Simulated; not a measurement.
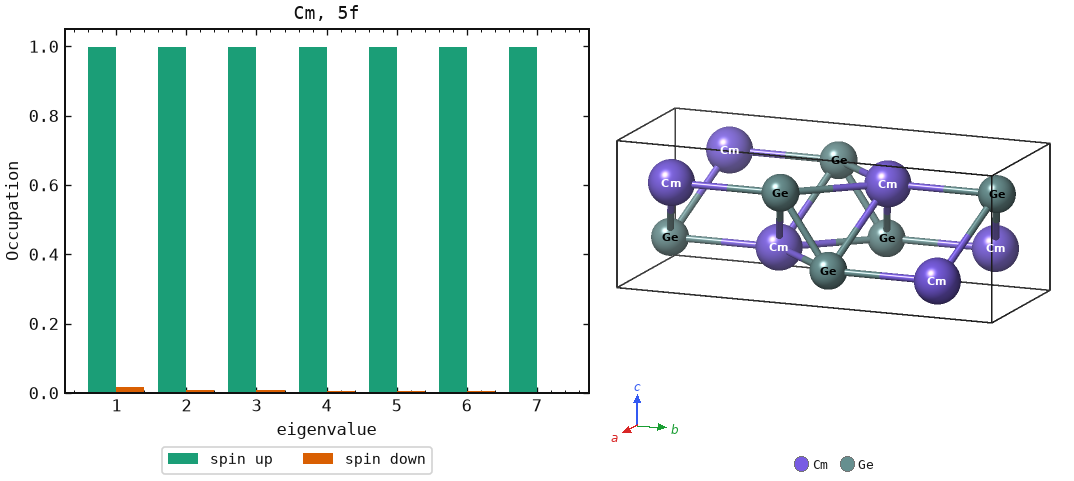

Eigenvalues of the local occupation matrix of the f shell (Löwdin-orthogonalised atomic projectors). The structure is drawn too.

Structure: CmGe, space group Cmcm (No. 63), 4 atoms in the cell, CrB type.

DFT PBE+U, scalar-relativistic, plane waves, PAW, Ueff = 4 eV on Cm f, spin-polarised, 6×6×4 k mesh, 420 eV cutoff, Gaussian smearing of 0.05 eV.

> How many states of the shell are filled, counting eigenvalues over 0.6?

Counting eigenvalues over 0.6 as filled, Cm has 7 filled f states (f⁷), 7 up and 0 down; the eigenvalues sum to 7.0.

The run may have settled in a state above the lowest, so this need not be the ground state. The structure was built from a prototype or by substitution, so it need not be a known phase. The atoms aren't at rest in this cell (largest force 0.9 eV/Å), so the relaxed material can differ. The k mesh is coarse for this system. Spin-orbit coupling is left out, which matters for Cm.

The PBE+U single point behind this (4 atoms in its input) took 29 s on 2 threads (processor not recorded). The program was a development build.
